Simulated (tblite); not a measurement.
# Geometry relaxation of C12H20

C12H20, computed with GFN2-xTB geometry optimisation, gas phase (tblite 0.8.0).

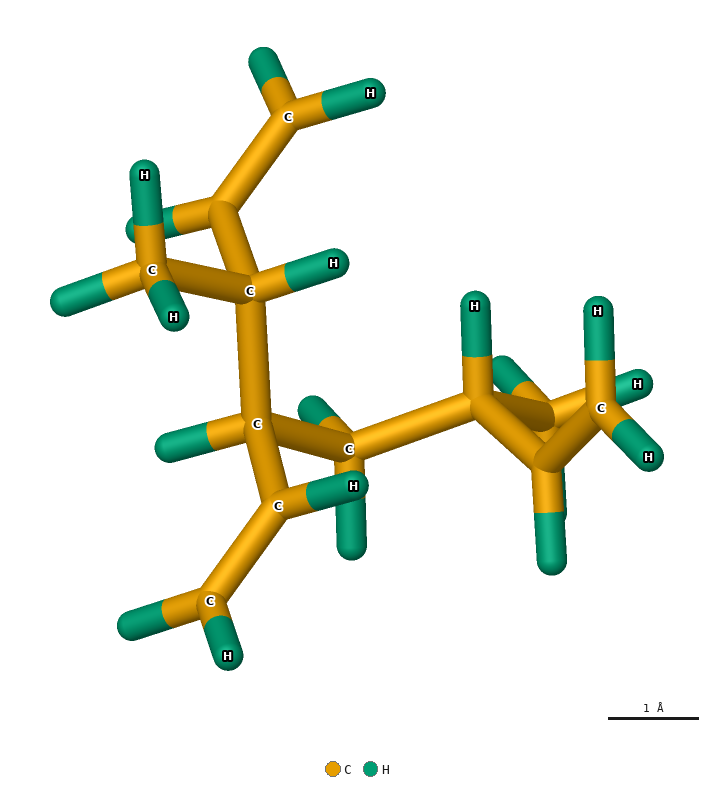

Fig. 1: The input geometry (stick view, seen at a tilt). Bond lengths as drawn: C–C 1.34 to 1.55 Å and C–H 1.08 to 1.11 Å.

Input:
```
{"job": {"xc": "GFN2-xTB", "basis": "xTB", "kind": "relax"}, "charge": 0, "multiplicity": 1}
C      2.350700     0.477000     1.937900
C      2.269700    -0.202800     0.781100
C      1.632500     0.307400    -0.464100
C      2.714300     0.541700    -1.530800
C      0.544400    -0.642300    -1.029900
C     -0.771000    -0.840400    -0.229700
C     -0.541800    -1.752900     0.956600
C     -0.940700    -3.027500     1.016700
C     -1.471600     0.485100     0.182500
C     -2.809800     0.227800     0.912300
C     -1.774400     1.357800    -1.025500
C     -1.358800     2.622000    -1.159600
H      2.823600     0.056600     2.821500
H      1.923200     1.474200     2.031700
H      2.715900    -1.191700     0.747700
H      1.169200     1.290300    -0.257400
H      3.484900     1.226500    -1.151100
H      2.289100     0.965000    -2.433000
H      3.207200    -0.402400    -1.791000
H      0.265900    -0.267300    -2.025400
H      0.994600    -1.619200    -1.218500
H     -1.451700    -1.362600    -0.910000
H     -0.030100    -1.329300     1.839800
H     -1.470000    -3.510300     0.181500
H     -0.762800    -3.630900     1.899800
H     -0.841600     1.035800     0.886500
H     -3.320000     1.174100     1.131900
H     -2.646100    -0.280600     1.866800
H     -3.478300    -0.386600     0.300600
H     -2.368100     0.917000    -1.810500
H     -0.756100     3.119000    -0.396800
H     -1.607600     3.201100    -2.046600
```

The first line tells a small driver script what to run in tblite; the rest is the geometry in Å.

Run on 1 CPU thread, shared host.

Run as:
```bash
OMP_NUM_THREADS=1 python <driver script> task.json out
```

Log:
```
step      E/eV     max force
  0    -974.23380    1.552
  1    -974.29004    1.119
  2    -974.31979    0.309
  3    -974.33374    0.286
  4    -974.34606    0.262
  5    -974.35443    0.215
  6    -974.36253    0.227
  7    -974.36896    0.258
  8    -974.37454    0.122
  9    -974.37836    0.116
 10    -974.38072    0.094
 11    -974.38320    0.112
 12    -974.38565    0.114
 13    -974.38752    0.116
 14    -974.38868    0.071
 15    -974.38954    0.055
 16    -974.39056    0.067
 17    -974.39148    0.058
 18    -974.39231    0.070
 19    -974.39301    0.067
 20    -974.39379    0.069
 21    -974.39465    0.074
 22    -974.39549    0.054
 23    -974.39623    0.055
 24    -974.39695    0.054
 25    -974.39764    0.059
 26    -974.39822    0.046
 27    -974.39869    0.047
 28    -974.39916    0.045
 29    -974.39972    0.053
 30    -974.40028    0.055
 31    -974.40071    0.037
 32    -974.40071    0.037
 33    -974.40089    0.028
 34    -974.40131    0.049
 35    -974.40143    0.044
 36    -974.40162    0.050
 37    -974.40195    0.028
 38    -974.40208    0.025
 39    -974.40228    0.024
 40    -974.40240    0.027
 41    -974.40253    0.024
 42    -974.40267    0.028
 43    -974.40283    0.027
 44    -974.40297    0.027
 45    -974.40308    0.023
 46    -974.40318    0.017
 47    -974.40327    0.018
 48    -974.40336    0.018
 49    -974.40345    0.020
 50    -974.40355    0.023
 51    -974.40367    0.025
 52    -974.40380    0.025
 53    -974.40392    0.025
 54    -974.40402    0.022
 55    -974.40413    0.022
 56    -974.40425    0.021
 57    -974.40436    0.021
 58    -974.40447    0.021
 59    -974.40457    0.017
 60    -974.40467    0.021
 61    -974.40477    0.020
 62    -974.40487    0.022
 63    -974.40498    0.020
 64    -974.40507    0.020
 65    -974.40516    0.015
 66    -974.40522    0.018
 67    -974.40529    0.014
 68    -974.40533    0.013
 69    -974.40537    0.009
 70    -974.40541    0.011
 71    -974.40545    0.013
 72    -974.40549    0.015
 73    -974.40555    0.014
 74    -974.40562    0.017
 75    -974.40570    0.017
 76    -974.40575    0.017
 77    -974.40580    0.016
 78    -974.40584    0.014
 79    -974.40588    0.014
 80    -974.40593    0.016
 81    -974.40597    0.017
 82    -974.40602    0.016
 83    -974.40607    0.016
 84    -974.40612    0.015
 85    -974.40617    0.013
 86    -974.40621    0.014
 87    -974.40625    0.014
 88    -974.40631    0.017
 89    -974.40637    0.016
 90    -974.40644    0.014
 91    -974.40650    0.013
 92    -974.40657    0.015
 93    -974.40664    0.017
 94    -974.40671    0.013
 95    -974.40676    0.011
 96    -974.40679    0.011
 97    -974.40683    0.012
 98    -974.40688    0.013
 99    -974.40692    0.013
100    -974.40696    0.010
101    -974.40698    0.008
102    -974.40700    0.011
103    -974.40702    0.009
104    -974.40704    0.009
105    -974.40706    0.009
106    -974.40709    0.011
107    -974.40711    0.011
108    -974.40714    0.008
109    -974.40716    0.009
110    -974.40718    0.010
111    -974.40720    0.010
112    -974.40722    0.009
113    -974.40723    0.007
114    -974.40725    0.007
115    -974.40726    0.008
116    -974.40727    0.008
117    -974.40728    0.007
118    -974.40730    0.006
119    -974.40731    0.005
120    -974.40732    0.005
121    -974.40733    0.007
122    -974.40734    0.008
123    -974.40736    0.009
124    -974.40737    0.008
125    -974.40738    0.005
126    -974.40739    0.005
127    -974.40740    0.004
```

Trajectory as extended XYZ (Å, eV, eV/Å), 7 of the 12 frames kept, from step=0 to step=127:
```
32
Properties=species:S:1:pos:R:3:forces:R:3 step=0 energy=-974.23380
C     2.3507    0.4770    1.9379   -0.2020  -0.4280  -0.9690
C     2.2697   -0.2028    0.7811    0.1570   0.4100   1.4890
C     1.6325    0.3074   -0.4641   -0.4930   0.3470  -0.2040
C     2.7143    0.5417   -1.5308    0.3630  -0.2300   0.2060
C     0.5444   -0.6423   -1.0299    0.0600   0.3120  -0.2320
C    -0.7710   -0.8404   -0.2297    0.1420  -0.0580   0.3310
C    -0.5418   -1.7529    0.9566   -0.1850  -0.3900   0.4620
C    -0.9407   -3.0275    1.0167    0.0100   0.6470  -0.3940
C    -1.4716    0.4851    0.1825   -0.3230   0.1700  -0.1790
C    -2.8098    0.2278    0.9123   -0.0020  -0.1110  -0.0100
C    -1.7744    1.3578   -1.0255    0.7870   0.7310   0.3950
C    -1.3588    2.6220   -1.1596   -0.1760  -0.6990   0.0940
H     2.8236    0.0566    2.8215   -0.1290   0.1830  -0.3180
H     1.9232    1.4742    2.0317    0.1650  -0.3360   0.0290
H     2.7159   -1.1917    0.7477   -0.1040   0.0610  -0.1840
H     1.1692    1.2903   -0.2574    0.0910  -0.3370  -0.0200
H     3.4849    1.2265   -1.1511   -0.2710  -0.1880  -0.0890
H     2.2891    0.9650   -2.4330   -0.0830   0.0550  -0.0590
H     3.2072   -0.4024   -1.7910   -0.1200   0.1840   0.0520
H     0.2659   -0.2673   -2.0254    0.0010   0.1500   0.2050
H     0.9946   -1.6192   -1.2185   -0.0010  -0.1060   0.2330
H    -1.4517   -1.3626   -0.9100   -0.0410  -0.0510  -0.0270
H    -0.0301   -1.3293    1.8398   -0.2620  -0.1110  -0.7020
H    -1.4700   -3.5103    0.1815    0.3520   0.2950   0.5490
H    -0.7628   -3.6309    1.8998   -0.0380   0.0900  -0.2830
H    -0.8416    1.0358    0.8865    0.1350  -0.0050  -0.1330
H    -3.3200    1.1741    1.1319    0.2060  -0.1970  -0.1560
H    -2.6461   -0.2806    1.8668    0.0400  -0.0080  -0.2350
H    -3.4783   -0.3866    0.3006    0.1610   0.1100   0.1170
H    -2.3681    0.9170   -1.8105   -0.0570  -0.1570   0.0270
H    -0.7561    3.1190   -0.3968   -0.2760  -0.2090  -0.3520
H    -1.6076    3.2011   -2.0466    0.0970  -0.1250   0.3590
32
Properties=species:S:1:pos:R:3:forces:R:3 step=23 energy=-974.39623
C     2.3147    0.4622    1.9226    0.0240   0.0100   0.0080
C     2.1965   -0.2147    0.7956   -0.0060  -0.0080   0.0030
C     1.5717    0.3182   -0.4562    0.0170   0.0220  -0.0020
C     2.6791    0.5268   -1.4957    0.0170   0.0060  -0.0170
C     0.5191   -0.6237   -1.0509    0.0110   0.0020   0.0020
C    -0.7701   -0.8326   -0.2333   -0.0180  -0.0090  -0.0090
C    -0.5252   -1.7084    0.9577   -0.0280   0.0040   0.0050
C    -0.9198   -2.9666    1.0235    0.0340  -0.0050   0.0080
C    -1.4406    0.4904    0.1841   -0.0030   0.0180   0.0170
C    -2.7643    0.2035    0.8998   -0.0290  -0.0120   0.0030
C    -1.7177    1.3451   -1.0141    0.0120  -0.0180  -0.0240
C    -1.3334    2.5991   -1.1583   -0.0190   0.0100   0.0110
H     2.8156    0.0552    2.7849   -0.0230  -0.0170   0.0160
H     1.9197    1.4594    2.0354   -0.0050  -0.0020  -0.0220
H     2.6124   -1.2110    0.7144   -0.0160  -0.0180   0.0000
H     1.1116    1.2857   -0.2470    0.0100   0.0420  -0.0140
H     3.4450    1.1980   -1.1146   -0.0020   0.0050   0.0280
H     2.2676    0.9553   -2.4066   -0.0030   0.0080  -0.0100
H     3.1468   -0.4241   -1.7421    0.0190  -0.0030  -0.0120
H     0.2367   -0.2248   -2.0288   -0.0210   0.0140   0.0140
H     0.9806   -1.6011   -1.2155   -0.0270  -0.0230   0.0000
H    -1.4696   -1.3600   -0.8925   -0.0170  -0.0240  -0.0350
H     0.0062   -1.2516    1.7811    0.0090  -0.0100  -0.0130
H    -1.4487   -3.4359    0.2079    0.0050   0.0050   0.0360
H    -0.7296   -3.5863    1.8835    0.0080   0.0020   0.0040
H    -0.7860    1.0285    0.8728    0.0260   0.0060   0.0480
H    -3.2745    1.1337    1.1401    0.0170   0.0170   0.0110
H    -2.5930   -0.3489    1.8200    0.0260  -0.0090   0.0080
H    -3.4173   -0.3903    0.2649   -0.0260  -0.0120  -0.0300
H    -2.3042    0.8630   -1.7859   -0.0100   0.0110  -0.0280
H    -0.7590    3.1087   -0.4007   -0.0020  -0.0040  -0.0140
H    -1.5852    3.1785   -2.0312    0.0230  -0.0090   0.0100
32
Properties=species:S:1:pos:R:3:forces:R:3 step=46 energy=-974.40318
C     2.3036    0.4548    1.9150   -0.0070  -0.0010   0.0040
C     2.1746   -0.2264    0.7918   -0.0070   0.0040  -0.0090
C     1.5697    0.3209   -0.4642   -0.0090  -0.0050  -0.0130
C     2.6876    0.5291   -1.4940   -0.0020  -0.0030   0.0050
C     0.5092   -0.6122   -1.0631   -0.0020   0.0010  -0.0050
C    -0.7758   -0.8344   -0.2386    0.0090  -0.0060  -0.0090
C    -0.5143   -1.7019    0.9546    0.0010  -0.0010   0.0080
C    -0.8945   -2.9627    1.0460    0.0090  -0.0010  -0.0030
C    -1.4481    0.4863    0.1843    0.0110   0.0020  -0.0120
C    -2.7727    0.1994    0.8980    0.0030   0.0000  -0.0090
C    -1.7150    1.3418   -1.0162   -0.0050   0.0080   0.0020
C    -1.3262    2.5951   -1.1535    0.0060   0.0090   0.0000
H     2.7696    0.0372    2.7914    0.0080  -0.0050   0.0050
H     1.9381    1.4650    2.0087    0.0040   0.0090   0.0050
H     2.5531   -1.2383    0.7187   -0.0060   0.0020   0.0020
H     1.1196    1.2951   -0.2573    0.0010  -0.0100   0.0000
H     3.4482    1.1969   -1.0953    0.0000  -0.0070  -0.0010
H     2.2866    0.9669   -2.4059    0.0040  -0.0090   0.0090
H     3.1582   -0.4201   -1.7426    0.0010   0.0070  -0.0040
H     0.2166   -0.1977   -2.0316   -0.0040   0.0000   0.0090
H     0.9644   -1.5902   -1.2449   -0.0080   0.0100  -0.0040
H    -1.4736   -1.3667   -0.8971   -0.0050  -0.0130   0.0040
H     0.0282   -1.2349    1.7640    0.0130   0.0080   0.0070
H    -1.4389   -3.4499    0.2530    0.0020  -0.0070  -0.0060
H    -0.6800   -3.5659    1.9119    0.0010   0.0020   0.0110
H    -0.7925    1.0174    0.8797    0.0030   0.0070  -0.0020
H    -3.2607    1.1327    1.1706   -0.0050  -0.0030   0.0040
H    -2.6000   -0.3825    1.8003   -0.0040  -0.0090  -0.0110
H    -3.4397   -0.3626    0.2477   -0.0140  -0.0010   0.0040
H    -2.2939    0.8636   -1.7970    0.0010   0.0060   0.0030
H    -0.7579    3.1004   -0.3890    0.0000   0.0050  -0.0020
H    -1.5587    3.1757   -2.0305    0.0010  -0.0010   0.0040
32
Properties=species:S:1:pos:R:3:forces:R:3 step=69 energy=-974.40537
C     2.3030    0.4526    1.9091   -0.0010   0.0000   0.0030
C     2.1531   -0.2335    0.7913    0.0080   0.0000   0.0010
C     1.5607    0.3176   -0.4687   -0.0040  -0.0020  -0.0040
C     2.6896    0.5152   -1.4877    0.0040   0.0010  -0.0050
C     0.4961   -0.6043   -1.0755   -0.0070  -0.0060  -0.0020
C    -0.7791   -0.8363   -0.2408   -0.0080   0.0020   0.0030
C    -0.5009   -1.6882    0.9605   -0.0030   0.0020   0.0010
C    -0.8551   -2.9554    1.0665    0.0070  -0.0030  -0.0030
C    -1.4555    0.4836    0.1786   -0.0070   0.0050   0.0040
C    -2.7857    0.1919    0.8797   -0.0050  -0.0010   0.0000
C    -1.7158    1.3500   -1.0154   -0.0010   0.0060  -0.0010
C    -1.3176    2.6015   -1.1431   -0.0020   0.0010   0.0010
H     2.7627    0.0288    2.7860    0.0050  -0.0040   0.0050
H     1.9632    1.4720    1.9991    0.0010   0.0070  -0.0030
H     2.5075   -1.2542    0.7249    0.0030  -0.0080   0.0020
H     1.1167    1.2949   -0.2651    0.0040   0.0050   0.0010
H     3.4528    1.1748   -1.0813    0.0060   0.0050   0.0000
H     2.3024    0.9563   -2.4034   -0.0050   0.0010  -0.0040
H     3.1541   -0.4378   -1.7324    0.0020  -0.0060  -0.0010
H     0.1927   -0.1711   -2.0322    0.0040  -0.0030  -0.0050
H     0.9471   -1.5790   -1.2804    0.0060  -0.0040   0.0030
H    -1.4777   -1.3812   -0.8883   -0.0010  -0.0010   0.0000
H     0.0309   -1.2015    1.7658   -0.0020  -0.0030  -0.0010
H    -1.3899   -3.4646    0.2804    0.0090   0.0000  -0.0030
H    -0.6276   -3.5423    1.9406   -0.0030   0.0020   0.0010
H    -0.8042    1.0108    0.8811   -0.0020   0.0020   0.0050
H    -3.2563    1.1211    1.1937   -0.0040  -0.0040   0.0050
H    -2.6236   -0.4341    1.7540   -0.0060   0.0040   0.0010
H    -3.4648   -0.3276    0.2067   -0.0010  -0.0030   0.0000
H    -2.3010    0.8834   -1.7983    0.0010   0.0030  -0.0030
H    -0.7427    3.0967   -0.3769   -0.0030   0.0020   0.0020
H    -1.5503    3.1915   -2.0136    0.0060   0.0000  -0.0040
32
Properties=species:S:1:pos:R:3:forces:R:3 step=80 energy=-974.40593
C     2.3079    0.4513    1.9061    0.0020   0.0020   0.0030
C     2.1498   -0.2377    0.7913    0.0100   0.0050  -0.0110
C     1.5597    0.3157   -0.4690   -0.0040  -0.0030  -0.0110
C     2.6895    0.5078   -1.4887    0.0020   0.0010  -0.0030
C     0.4918   -0.6031   -1.0754   -0.0050  -0.0040   0.0000
C    -0.7842   -0.8311   -0.2401   -0.0020   0.0040  -0.0020
C    -0.5014   -1.6802    0.9621   -0.0110   0.0040   0.0040
C    -0.8370   -2.9526    1.0675    0.0070   0.0030  -0.0010
C    -1.4640    0.4876    0.1806    0.0020   0.0020  -0.0060
C    -2.7962    0.1873    0.8752    0.0000   0.0000  -0.0060
C    -1.7172    1.3573   -1.0131   -0.0020  -0.0040   0.0020
C    -1.3140    2.6075   -1.1389    0.0000   0.0010   0.0040
H     2.7665    0.0277    2.7835    0.0050  -0.0050   0.0080
H     1.9768    1.4739    1.9917   -0.0010   0.0090   0.0020
H     2.4961   -1.2616    0.7277   -0.0020  -0.0020   0.0000
H     1.1206    1.2957   -0.2657   -0.0010  -0.0060   0.0000
H     3.4550    1.1658   -1.0838    0.0030  -0.0010   0.0000
H     2.3036    0.9486   -2.4052   -0.0040  -0.0020   0.0010
H     3.1505   -0.4475   -1.7317    0.0000   0.0010   0.0000
H     0.1919   -0.1733   -2.0349    0.0000   0.0030   0.0070
H     0.9410   -1.5799   -1.2759   -0.0010   0.0010   0.0010
H    -1.4833   -1.3771   -0.8862    0.0050  -0.0050   0.0010
H     0.0193   -1.1856    1.7698   -0.0070  -0.0040   0.0060
H    -1.3571   -3.4730    0.2790    0.0020   0.0060  -0.0030
H    -0.6074   -3.5323    1.9457    0.0030  -0.0090   0.0000
H    -0.8165    1.0129    0.8884   -0.0030   0.0010  -0.0020
H    -3.2685    1.1106    1.2036    0.0030   0.0040  -0.0050
H    -2.6363   -0.4521    1.7402    0.0000   0.0040   0.0030
H    -3.4737   -0.3225    0.1934   -0.0060  -0.0020  -0.0050
H    -2.2975    0.8929   -1.8012    0.0050  -0.0010   0.0040
H    -0.7454    3.1021   -0.3675   -0.0010  -0.0010  -0.0060
H    -1.5357    3.1964   -2.0135    0.0010  -0.0030   0.0120
32
Properties=species:S:1:pos:R:3:forces:R:3 step=103 energy=-974.40702
C     2.3268    0.4514    1.9002   -0.0020  -0.0020   0.0010
C     2.1496   -0.2424    0.7912   -0.0020   0.0000   0.0040
C     1.5567    0.3106   -0.4681    0.0020  -0.0020   0.0010
C     2.6824    0.4914   -1.4946    0.0030   0.0010   0.0000
C     0.4822   -0.6043   -1.0672    0.0000   0.0000   0.0000
C    -0.7919   -0.8263   -0.2280   -0.0010  -0.0050   0.0030
C    -0.5078   -1.6674    0.9804   -0.0020  -0.0030   0.0010
C    -0.7899   -2.9543    1.0650    0.0010   0.0000  -0.0010
C    -1.4763    0.4924    0.1815   -0.0040  -0.0040   0.0050
C    -2.8195    0.1911    0.8543   -0.0030  -0.0010   0.0030
C    -1.7142    1.3660   -1.0117    0.0050   0.0040   0.0000
C    -1.3091    2.6168   -1.1228    0.0010  -0.0010  -0.0010
H     2.7870    0.0262    2.7764   -0.0010   0.0010   0.0000
H     2.0118    1.4798    1.9822    0.0020  -0.0030  -0.0010
H     2.4791   -1.2722    0.7328    0.0000   0.0020  -0.0020
H     1.1239    1.2934   -0.2653   -0.0020  -0.0040  -0.0020
H     3.4546    1.1463   -1.0975    0.0010   0.0030   0.0020
H     2.2942    0.9292   -2.4115   -0.0040   0.0030   0.0010
H     3.1361   -0.4680   -1.7351    0.0000  -0.0020   0.0010
H     0.1800   -0.1745   -2.0258    0.0000  -0.0020  -0.0020
H     0.9263   -1.5835   -1.2670    0.0000   0.0020  -0.0030
H    -1.4879   -1.3803   -0.8704   -0.0020  -0.0020   0.0000
H    -0.0328   -1.1580    1.8072   -0.0040   0.0020  -0.0070
H    -1.2627   -3.4858    0.2542    0.0020  -0.0030   0.0070
H    -0.5629   -3.5350    1.9434    0.0050   0.0040  -0.0060
H    -0.8390    1.0181    0.8985    0.0000  -0.0040   0.0040
H    -3.2936    1.1137    1.1824    0.0020  -0.0020  -0.0040
H    -2.6754   -0.4557    1.7168    0.0020   0.0070  -0.0020
H    -3.4884   -0.3110    0.1577    0.0020   0.0030   0.0050
H    -2.2860    0.9070   -1.8088    0.0010  -0.0030  -0.0010
H    -0.7479    3.1034   -0.3412    0.0000   0.0060   0.0020
H    -1.5207    3.2136   -1.9938    0.0000   0.0040  -0.0050
32
Properties=species:S:1:pos:R:3:forces:R:3 step=127 energy=-974.40740
C     2.3286    0.4455    1.8974   -0.0020  -0.0010   0.0000
C     2.1422   -0.2503    0.7911    0.0000   0.0000   0.0020
C     1.5498    0.3044   -0.4678    0.0010   0.0010   0.0020
C     2.6763    0.4885   -1.4929   -0.0010  -0.0010   0.0000
C     0.4743   -0.6086   -1.0679    0.0020   0.0010  -0.0010
C    -0.7989   -0.8273   -0.2260    0.0000   0.0010  -0.0010
C    -0.5096   -1.6644    0.9837    0.0010   0.0020   0.0000
C    -0.7606   -2.9579    1.0643    0.0010  -0.0010   0.0020
C    -1.4792    0.4942    0.1806   -0.0020   0.0010   0.0020
C    -2.8266    0.2005    0.8483   -0.0010   0.0000   0.0010
C    -1.7070    1.3701   -1.0132    0.0010   0.0010  -0.0010
C    -1.3055    2.6228   -1.1172   -0.0010  -0.0010   0.0010
H     2.7888    0.0198    2.7734   -0.0020  -0.0010  -0.0010
H     2.0224    1.4766    1.9771    0.0000  -0.0020   0.0000
H     2.4639   -1.2825    0.7344    0.0000   0.0000  -0.0020
H     1.1167    1.2868   -0.2640    0.0000   0.0010   0.0010
H     3.4473    1.1436   -1.0936   -0.0020   0.0000   0.0000
H     2.2877    0.9283   -2.4088    0.0000   0.0000   0.0000
H     3.1314   -0.4698   -1.7351    0.0000  -0.0010  -0.0010
H     0.1721   -0.1779   -2.0260    0.0010  -0.0010  -0.0020
H     0.9162   -1.5885   -1.2686    0.0020   0.0000  -0.0010
H    -1.4966   -1.3829   -0.8651   -0.0010   0.0000  -0.0010
H    -0.0526   -1.1457    1.8147   -0.0010   0.0000   0.0020
H    -1.2149   -3.5014    0.2511    0.0010   0.0020  -0.0020
H    -0.5237   -3.5331    1.9435    0.0000  -0.0020   0.0030
H    -0.8429    1.0165    0.9010    0.0020  -0.0010   0.0010
H    -3.3019    1.1269    1.1635    0.0020  -0.0010  -0.0010
H    -2.6875   -0.4365    1.7188    0.0000   0.0010  -0.0030
H    -3.4917   -0.3086    0.1534    0.0000   0.0010   0.0030
H    -2.2683    0.9109   -1.8177   -0.0010  -0.0010  -0.0010
H    -0.7554    3.1104   -0.3283    0.0010   0.0010   0.0000
H    -1.5098    3.2210   -1.9893   -0.0010   0.0000  -0.0010
```

Results in brief:

| quantity | value |
| --- | --- |
| outcome | converged |
| total energy | −974.4074 eV |
| wall time | 1.2 s |
| peak memory | 0.23 GiB |

Hardware: one thread of Intel Xeon 6985P-C. The machine was shared with other jobs.
